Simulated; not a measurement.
CH₅SSb: several calculations on one system

### Relaxation

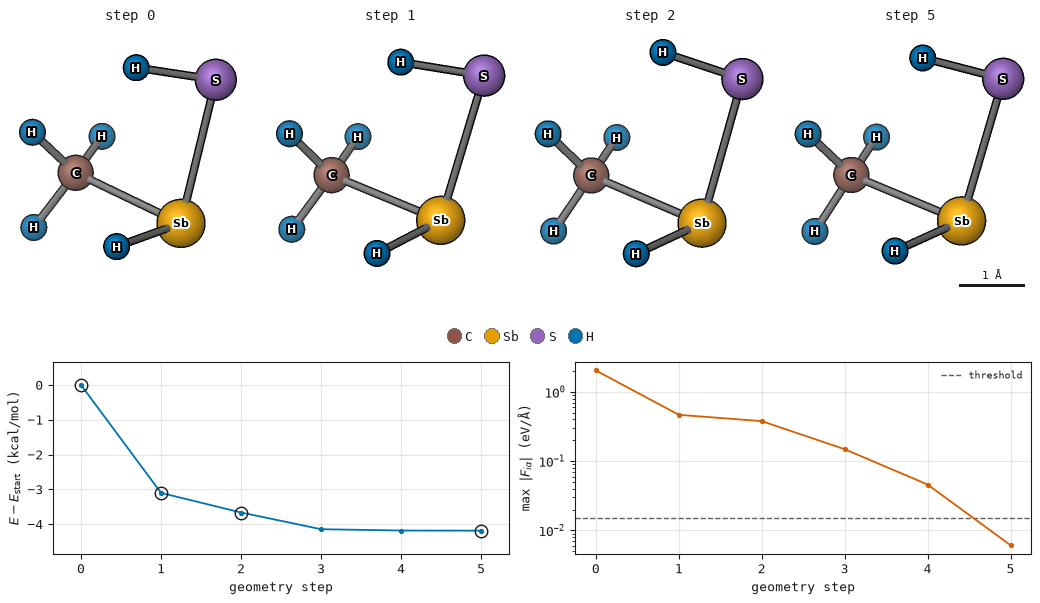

Frames of a relaxation of CH₅SSb, marked on the history of the run. Style: ball-and-stick. Shown from a free direction.

The run was meant to prepare an end point of a later path (torsion) calculation, from a guessed geometry; whether the relaxed structure still is that end point isn't judged here.

All numbers below come from RKS PBE/def2-SVP. (no spin polarisation; force threshold 0.015 eV/Å; at most 40 steps)

**Describe the path.**

An H atom moves most after the best rigid fit: 0.20 Å. By element the largest moves are H 0.20 Å, S 0.18 Å, C 0.11 Å, Sb 0.05 Å. Near-neighbour distances that change, for instance: C–Sb 2.104 → 2.199 Å, C–H 1.158 → 1.108 Å, S–Sb 2.441 → 2.483 Å, C–H 1.138 → 1.106 Å. Among the angles between lasting bonds that change: C–Sb–S 90.6° → 97.1°, H–C–H 104.8° → 109.4°, S–Sb–H 92.0° → 95.6°. The energy falls by 4.18 kcal/mol in 5 geometry steps. The largest force component goes from 2 to 0.0061 eV/Å. From step 0 to 1: the S atom moves most (0.19 Å), energy −3.10 kcal/mol. From step 1 to 2: an H atom moves most (0.19 Å), energy −0.56 kcal/mol. From step 2 to 5: an H atom moves most (0.09 Å), energy −0.52 kcal/mol.

### Relaxation

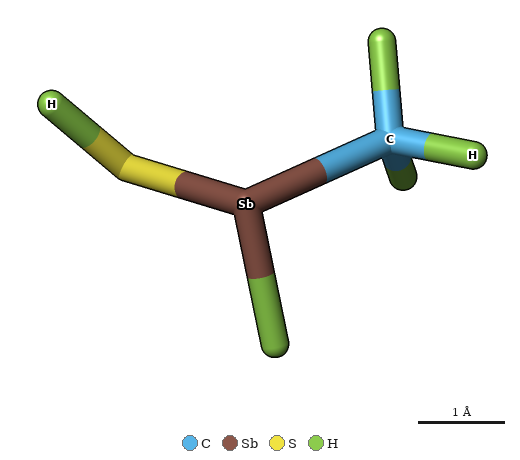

Starting structure of CH5SSb. Style: stick. Shown at a tilt.

The run was meant to prepare an end point of a later path (torsion) calculation, from a guessed geometry; whether the relaxed structure still is that end point isn't judged here.

Method: RKS PBE/def2-SVP.

Input file:
```yaml
crystal:
  periodic: [false, false, false]
  atoms:
    - { symbol: C, position_ang: [-0.666, 0.7501, -0.3408] }
    - { symbol: Sb, position_ang: [1.368, 0.2315, -0.4808] }
    - { symbol: S, position_ang: [1.2737, -0.8336, 1.7137] }
    - { symbol: H, position_ang: [-0.7603, 1.6125, 0.3957] }
    - { symbol: H, position_ang: [-1.3191, -0.091, -0.07] }
    - { symbol: H, position_ang: [-1.0589, 1.174, -1.3439] }
    - { symbol: H, position_ang: [1.0028, -1.2711, -1.2944] }
    - { symbol: H, position_ang: [2.28976, -0.10133, 2.19401] }
basis:
  gaussian: { orbitals: def2-SVP }
hamiltonian:
  xc: pbe
relax:
  f_tol: 0.015
  max_steps: 40
output:
  orbitals: {}
```

Launched with:
```bash
dft run input.yaml --threads 1 --pin off --max-ram 2048MiB --backend cpu --events-out ev --progress --plain --runs-dir out
```

Q: Predict the outcome.

A: After 6 geometry steps the energy has fallen by 0.163 eV. Largest force component: 2 eV/Å at the start, 0.014 eV/Å at the end. The atom that moves furthest after the best rigid fit is S3 (0.21 Å). By element the largest moves are S 0.21 Å, H 0.14 Å, C 0.10 Å, Sb 0.04 Å. Near-neighbour distances that change, for instance: C1–Sb2 2.104 → 2.199 Å, C1–H6 1.158 → 1.109 Å, Sb2–S3 2.441 → 2.483 Å, C1–H4 1.138 → 1.106 Å. Bond angles that change, for instance: C1–Sb2–S3 90.6° → 97.0°, H4–C1–H6 104.8° → 109.4°, Sb2–C1–H5 113.7° → 110.2°. Cost: 16 s on 1 thread of Intel(R) Xeon(R) Processor @ 2.70GHz, on a shared host, peak memory 0.13 GiB.

Step by step:

```json
{"step": "0", "E − E(0), eV": "0.0000", "largest force component, eV/Å": "2.0074"}
{"step": "1", "E − E(0), eV": "-0.1125", "largest force component, eV/Å": "0.3667"}
{"step": "2", "E − E(0), eV": "-0.1467", "largest force component, eV/Å": "0.2934"}
{"step": "3", "E − E(0), eV": "-0.1598", "largest force component, eV/Å": "0.0964"}
{"step": "4", "E − E(0), eV": "-0.1613", "largest force component, eV/Å": "0.0379"}
{"step": "5", "E − E(0), eV": "-0.1622", "largest force component, eV/Å": "0.0213"}
{"step": "6", "E − E(0), eV": "-0.1626", "largest force component, eV/Å": "0.0143"}
```

The structure at the end:

```xyz
8

C    -0.7367    0.8159   -0.3757
Sb    1.3794    0.2229   -0.4427
S     1.4239   -0.9862    1.7258
H    -0.8411    1.6849    0.3010
H    -1.3562   -0.0204   -0.0032
H    -1.0621    1.1031   -1.3957
H     1.0078   -1.2356   -1.3119
H     2.3151   -0.1134    2.2761
```

The end point in the same view:

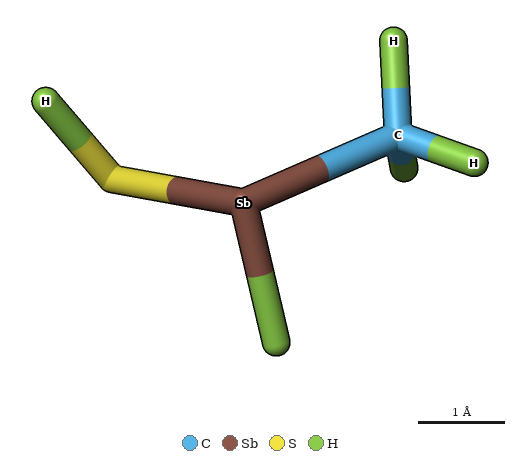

### Path

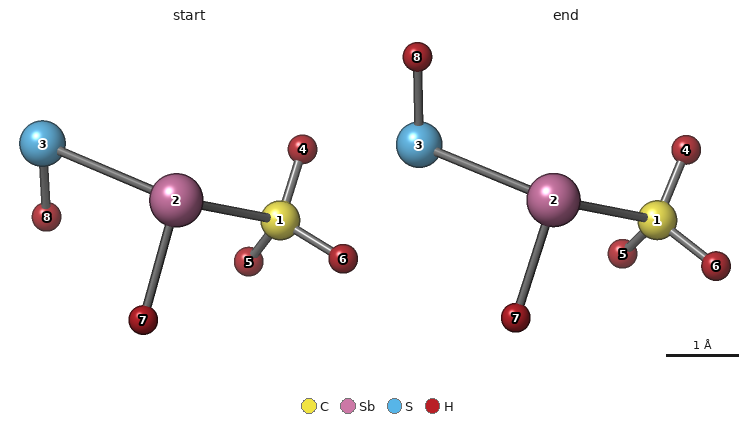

The two relaxed end points of a path for CH5SSb. A ball-and-stick model, seen from a free direction.

Method: RKS PBE/def2-SVP.

Run with 9 movable images; climbing image; force threshold 0.05 eV/Å; iteration limit 60.

Start:
```xyz
8

C    -0.7364    0.8213   -0.3935
Sb    1.3713    0.1977   -0.4435
S     1.4074   -0.9360    1.7653
H    -0.8426    1.6316    0.3524
H    -1.3903   -0.0267   -0.1173
H    -1.0245    1.2017   -1.3940
H     0.9981   -1.2356   -1.3638
H     0.3090   -1.7112    1.5385
```

End:
```xyz
8

C    -0.8000    0.8574   -0.4787
Sb    1.2181    0.0074   -0.2817
S     0.6625   -1.6969    1.4367
H    -0.9846    1.5366    0.3749
H    -1.5558    0.0507   -0.4807
H    -0.8572    1.4322   -1.4248
H     0.9364   -1.1216   -1.5728
H     1.4727   -1.1231    2.3712
```

Predict the minimum-energy path and its barrier.

The highest point, image 4, lies 0.072 eV above the start and 0.107 eV above the end; the end is at −0.035 eV relative to the start. The motion is a rotation about the Sb2–S3 bond by about 195°. No bond forms or breaks between the ends. Bond angles that change up to the highest image, for instance: Sb2–S3–H8 95.7° → 93.4°, C1–Sb2–S3 97.1° → 94.7°. The band converged in 8 iterations. The largest component of the band force went from 35 to 0.047 eV/Å. The climbing image converged on the top of the path. Its vibrational analysis gives one imaginary mode (168i cm⁻¹), as a transition state must have.

Energies of the converged images:

```csv
image,path (Å),E (eV)
0,0.00,0.000
1,0.36,0.008
2,0.72,0.031
3,1.08,0.058
4,1.44,0.072
5,1.77,0.062
6,2.11,0.037
7,2.44,0.008
8,2.78,-0.014
9,3.12,-0.028
10,3.45,-0.035
```

The geometry at the top of the path:

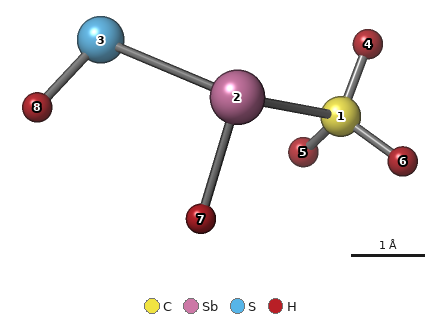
